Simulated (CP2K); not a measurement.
# AlNH3 (SMILES [NH2][AlH]) at UPBE0/TZV2P-MOLOPT-PBE0-GTH (core potential)

What is the energy change on altering one bond length of AlNH3 at UPBE0/TZV2P-MOLOPT-PBE0-GTH (core potential)? 

Program for the calculation: CP2K 2026.2.

### 1 The system as given

AlNH3: 5 atoms, total charge 0, spin state doublet. As SMILES, `[NH2][AlH]`. The shape is that of a PBE0-D4/def2-TZVP optimisation. This is one conformer, not always the lowest.

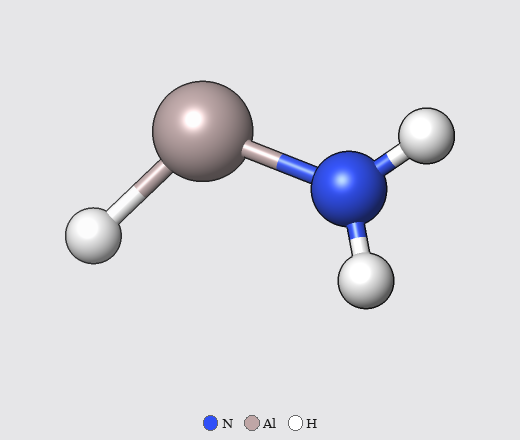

Viewed from a chosen angle; nitrogen blue, aluminium light grey, hydrogen white.

### 2 The energy at UPBE0/TZV2P-MOLOPT-PBE0-GTH (core potential)

molecule.inp

```
&global
 project molecule
 run_type ENERGY
 print_level MEDIUM
&end global

&force_eval
 method QS
 &dft
  basis_set_file_name BASIS_MOLOPT_UZH
  basis_set_file_name BASIS_ADMM_UZH
  potential_file_name POTENTIAL_UZH
  multiplicity 2
  lsd T
  &qs
   method GPW
   eps_default 1.0E-10
  &end qs
  &mgrid
   cutoff 400
   rel_cutoff 50
   ngrids 4
  &end mgrid
  # no periodic images
  &poisson
   periodic NONE
   poisson_solver MULTIPOLE
  &end poisson
  # SCF settings
  &scf
   scf_guess ATOMIC
   eps_scf 1.0E-06
   max_scf 60
   added_mos 3
   &diagonalization
    algorithm STANDARD
   &end diagonalization
   &mixing
    method DIRECT_P_MIXING
    alpha 0.4
   &end mixing
  &end scf
  &xc
   &xc_functional
    &pbe
     scale_x 0.75
     scale_c 1.0
    &end pbe
   &end xc_functional
   # exact exchange
   &hf
    fraction 0.25
    &screening
     eps_schwarz 1.0E-09
    &end screening
    &memory
     max_memory 1050
    &end memory
   &end hf
  &end xc
  &auxiliary_density_matrix_method
   admm_type ADMMS
   exch_correction_func PBEX
  &end auxiliary_density_matrix_method
  # extra output
  &print
   &moments
    periodic F
    reference COM
    max_moment 1
   &end moments
   &mo ON
    energies T
    occupation_numbers T
    ndigits 6
    &each
     qs_scf 0
    &end each
    add_last NUMERIC
   &end mo
   &hirshfeld OFF
   &end hirshfeld
  &end print
 &end dft
 # atoms, cell and kinds
 &subsys
  &cell
   abc 8.8 10.5 8.4
   periodic NONE
  &end cell
  &coord
   N     -0.116600    -0.660800     0.175100
   Al     0.836600     0.833900     0.120800
   H      0.148500    -1.505300     0.655500
   H     -1.010300    -0.782800    -0.277400
   H      0.191800     2.041400    -0.715400
  &end coord
  &topology
   &center_coordinates
   &end center_coordinates
  &end topology
  &kind N
   basis_set ORB TZV2P-MOLOPT-PBE0-GTH-q5
   basis_set AUX_FIT admm-tzp-q5
   potential GTH-PBE0-q5
  &end kind
  &kind Al
   basis_set ORB TZV2P-MOLOPT-PBE0-GTH-q3
   basis_set AUX_FIT admm-tzp-q3
   potential GTH-PBE0-q3
  &end kind
  &kind H
   basis_set ORB TZV2P-MOLOPT-PBE0-GTH-q1
   basis_set AUX_FIT admm-tzp-q1
   potential GTH-PBE0-q1
  &end kind
 &end subsys
&end force_eval
```

The run is started by

```sh
$ OMP_NUM_THREADS=1 cp2k.psmp -i molecule.inp -o molecule.out
```

What it wrote:

```text
CP2K| version string:                                       CP2K version 2026.2
[...]
 GLOBAL| Method name                                                        CP2K
[...]
 GLOBAL| Run type                                                         ENERGY
[...]
 DFT| Spin unrestricted (spin-polarized) Kohn-Sham calculation               UKS
 DFT| Multiplicity                                                             2
[...]
 DFT| Charge                                                                   0
[...]
 FUNCTIONAL| PBE:
 QS| Method:                                                                 GPW
[...]
 QS| Density cutoff [a.u.]:                                                200.0
[...]
 QS| Relative density cutoff [a.u.]:                                        25.0
[...]
                             - Atoms:                                          5
[...]
                             - Spherical basis functions:                    100
[...]
 Number of electrons:                                                          6
[...]
     1 P_Mix/Diag. 0.40E+00   12.4     1.03876246       -12.5487009352 -1.25E+01
[...]
    18 DIIS/Diag.  0.27E-06    8.8     0.00000058       -13.7407597603 -2.18E-12
  *** SCF run converged in    18 steps ***
[...]
  Overlap energy of the core charge distribution:               0.00000022873843
  Self energy of the core charge distribution:                -34.55011019671849
  Core Hamiltonian energy:                                      9.95773122256644
  Hartree energy:                                              15.19717602671020
  Exchange-correlation energy:                                 -3.34278170173118
  Hartree-Fock Exchange energy:                                -1.00277533989253
  Total energy:                                               -13.74075976032713
[...]
  Ideal and single determinant S**2 :                    0.750000       0.753495
[...]
                     Mulliken Population Analysis
 #  Atom  Element  Kind  Atomic population (alpha,beta) Net charge  Spin moment
       1     N        1         2.714014     2.731711    -0.445725    -0.017696
       2     Al       2         1.777624     0.888988     0.333388     0.888636
       3     H        3         0.452801     0.454799     0.092400    -0.001999
       4     H        3         0.457843     0.443762     0.098395     0.014080
       5     H        3         0.597718     0.480740    -0.078458     0.116978
 # Total charge and spin        6.000000     5.000000    -0.000000     1.000000
[...]
  Dipole moment [Debye]
    X= -0.2886660E+00 Y= -0.1036349E+01 Z=  0.2587358E+00  Total=      1.1064774
 ENERGY| Total FORCE_EVAL ( QS ) energy [hartree]            -13.740759760327130
[...]
```

Wall time 3.2 min (1 thread of Intel Xeon at 2.70GHz, shared host); peak memory 1.1 GiB.

### 3 The distorted shape

molecule.inp

```
&GLOBAL
  PROJECT molecule
  RUN_TYPE ENERGY
  PRINT_LEVEL MEDIUM
&END GLOBAL
&FORCE_EVAL
  METHOD QS
  &DFT
    BASIS_SET_FILE_NAME BASIS_MOLOPT_UZH
    BASIS_SET_FILE_NAME BASIS_ADMM_UZH
    POTENTIAL_FILE_NAME POTENTIAL_UZH
    CHARGE 0
    MULTIPLICITY 2
    UNRESTRICTED_KOHN_SHAM T
    &QS
      METHOD GPW
      EPS_DEFAULT 1.0E-10
    &END QS
    &MGRID
      CUTOFF 400
      REL_CUTOFF 50
      NGRIDS 4
    &END MGRID
    &POISSON
      PERIODIC NONE
      POISSON_SOLVER MULTIPOLE
    &END POISSON
    # self-consistent field
    &SCF
      SCF_GUESS ATOMIC
      EPS_SCF 1.0E-06
      MAX_SCF 60
      ADDED_MOS 3
      &DIAGONALIZATION
        ALGORITHM STANDARD
      &END DIAGONALIZATION
      &MIXING
        METHOD DIRECT_P_MIXING
        ALPHA 0.4
      &END MIXING
    &END SCF
    # functional
    &XC
      &XC_FUNCTIONAL
        &PBE
          SCALE_X 0.75
          SCALE_C 1.0
        &END PBE
      &END XC_FUNCTIONAL
      # exact exchange
      &HF
        FRACTION 0.25
        &SCREENING
          EPS_SCHWARZ 1.0E-09
          SCREEN_ON_INITIAL_P F
        &END SCREENING
        &INTERACTION_POTENTIAL
          POTENTIAL_TYPE COULOMB
        &END INTERACTION_POTENTIAL
        &MEMORY
          MAX_MEMORY 1050
        &END MEMORY
      &END HF
    &END XC
    &AUXILIARY_DENSITY_MATRIX_METHOD
      ADMM_TYPE ADMMS
      EXCH_CORRECTION_FUNC PBEX
    &END AUXILIARY_DENSITY_MATRIX_METHOD
    # extra output
    &PRINT
      &MOMENTS
        PERIODIC F
        REFERENCE COM
        MAX_MOMENT 1
      &END MOMENTS
      &MO ON
        ENERGIES T
        OCCUPATION_NUMBERS T
        NDIGITS 6
        &EACH
          QS_SCF 0
        &END EACH
        ADD_LAST NUMERIC
      &END MO
      &HIRSHFELD OFF
      &END HIRSHFELD
    &END PRINT
  &END DFT
  # atoms, cell and kinds
  &SUBSYS
    &CELL
      ABC [angstrom] 8.8 11.5 9
      PERIODIC NONE
    &END CELL
    &COORD
      N      0.399227    -1.626775     0.844043
      Al     1.352427    -0.132075     0.789743
      H      0.664327    -2.471275     1.324443
      H     -0.494473    -1.748775     0.391543
      H      0.191800     2.041400    -0.715400
    &END COORD
    &TOPOLOGY
      &CENTER_COORDINATES
      &END CENTER_COORDINATES
    &END TOPOLOGY
    &KIND N
      BASIS_SET ORB TZV2P-MOLOPT-PBE0-GTH-q5
      BASIS_SET AUX_FIT admm-tzp-q5
      POTENTIAL GTH-PBE0-q5
    &END KIND
    &KIND Al
      BASIS_SET ORB TZV2P-MOLOPT-PBE0-GTH-q3
      BASIS_SET AUX_FIT admm-tzp-q3
      POTENTIAL GTH-PBE0-q3
    &END KIND
    &KIND H
      BASIS_SET ORB TZV2P-MOLOPT-PBE0-GTH-q1
      BASIS_SET AUX_FIT admm-tzp-q1
      POTENTIAL GTH-PBE0-q1
    &END KIND
  &END SUBSYS
&END FORCE_EVAL
```

The run is started by

```sh
$ OMP_NUM_THREADS=1 cp2k.psmp -i molecule.inp -o molecule.out
```

What it wrote:

```text
CP2K| version string:                                       CP2K version 2026.2
[...]
 GLOBAL| Method name                                                        CP2K
[...]
 GLOBAL| Run type                                                         ENERGY
[...]
 DFT| Spin unrestricted (spin-polarized) Kohn-Sham calculation               UKS
 DFT| Multiplicity                                                             2
[...]
 DFT| Charge                                                                   0
[...]
 FUNCTIONAL| PBE:
 QS| Method:                                                                 GPW
[...]
 QS| Density cutoff [a.u.]:                                                200.0
[...]
 QS| Relative density cutoff [a.u.]:                                        25.0
[...]
                             - Atoms:                                          5
[...]
                             - Spherical basis functions:                    100
[...]
 Number of electrons:                                                          6
[...]
     1 P_Mix/Diag. 0.40E+00   12.3     0.75442500       -12.5687857260 -1.26E+01
[...]
    24 DIIS/Diag.  0.25E-06   11.2     0.00000043       -13.6700978735 -3.10E-12
  *** SCF run converged in    24 steps ***
[...]
  Overlap energy of the core charge distribution:               0.00000022705811
  Self energy of the core charge distribution:                -34.55011019671849
  Core Hamiltonian energy:                                      9.86049778261698
  Hartree energy:                                              15.28425359349261
  Exchange-correlation energy:                                 -3.28209131175810
  Hartree-Fock Exchange energy:                                -0.98264796814319
  Total energy:                                               -13.67009787345208
[...]
  Ideal and single determinant S**2 :                    0.750000       0.818058
[...]
                     Mulliken Population Analysis
 #  Atom  Element  Kind  Atomic population (alpha,beta) Net charge  Spin moment
       1     N        1         2.712730     2.714930    -0.427660    -0.002200
       2     Al       2         1.445101     1.296710     0.258188     0.148391
       3     H        3         0.453049     0.456782     0.090169    -0.003732
       4     H        3         0.455515     0.449355     0.095130     0.006160
       5     H        3         0.933604     0.082222    -0.015826     0.851382
 # Total charge and spin        6.000000     5.000000     0.000000     1.000000
[...]
  Dipole moment [Debye]
    X= -0.4503287E+00 Y= -0.1566016E+01 Z=  0.3858353E+00  Total=      1.6745356
 ENERGY| Total FORCE_EVAL ( QS ) energy [hartree]            -13.670097873452079
[...]
```

Wall time 5.1 min (1 thread of Intel Xeon at 2.70GHz, shared host); peak memory 1.3 GiB.

### 4 Summary of results

Level: UPBE0/TZV2P-MOLOPT-PBE0-GTH (core potential).

| quantity | value |
| --- | --- |
| first shape: total energy | -13.74076 Eh |
| first shape: dipole moment | 1.11 D |
| first shape: HOMO energy (highest over α and β) | -5.55 eV |
| first shape: LUMO energy (lowest over α and β) | -1.72 eV |
| first shape: ⟨S²⟩ | 0.753 |
| distorted shape: total energy | -13.67010 Eh |
| distorted shape: dipole moment | 1.67 D |
| distorted shape: HOMO energy (highest over α and β) | -6.18 eV |
| distorted shape: LUMO energy (lowest over α and β) | -2.38 eV |
| distorted shape: ⟨S²⟩ | 0.818 |
| energy change with the Al2–H5 bond stretched from 1.604 to 2.887 Å | 1.923 eV |

What this shows: With the Al2–H5 bond stretched from 1.604 to 2.887 Å the energy rises by 1.92 eV (44 kcal/mol).
